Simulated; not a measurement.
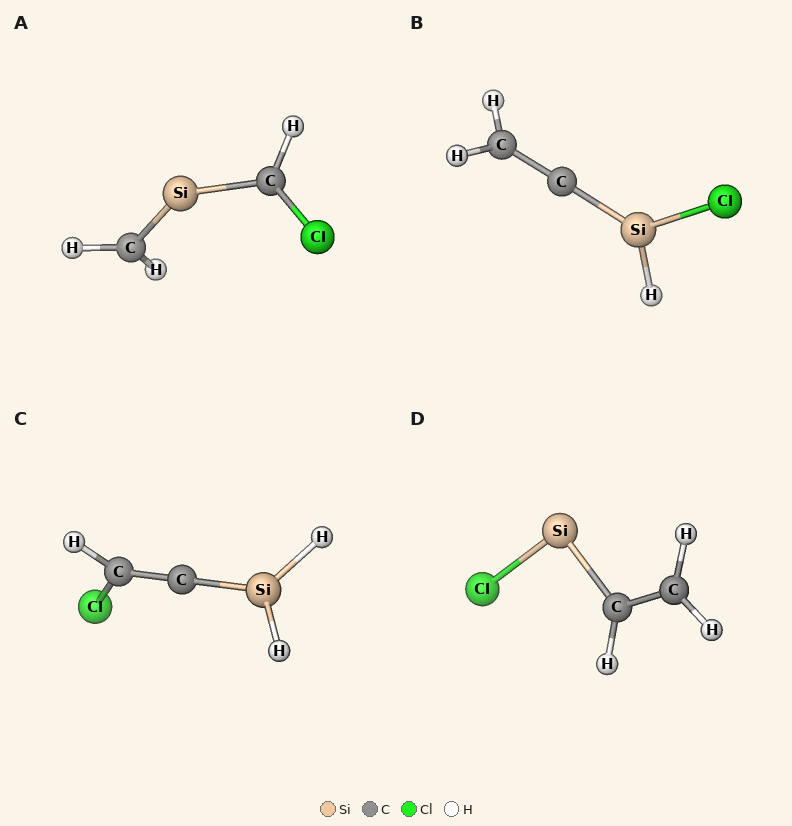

4 stationary structures of one formula. Geometries: PBE-D4/def2-SVP. Electronic energies: PBE-D4/def2-SVP, without zero-point energy. No frequency run is at hand to confirm each as a minimum. Each is one conformer, not always the lowest.

### Rank them by energy, lowest first.

D is lowest (Cs); B lies 0.896 eV above it (Cs), C lies 2.110 eV above it (Cs), A lies 2.986 eV above it (C1).

Cost: 4 timed runs behind this (inputs of 7 atoms) needed 13 to 61 s of wall time each, on 2 threads of AMD EPYC 7B13. The hosts were shared with other jobs. The program was a development build.
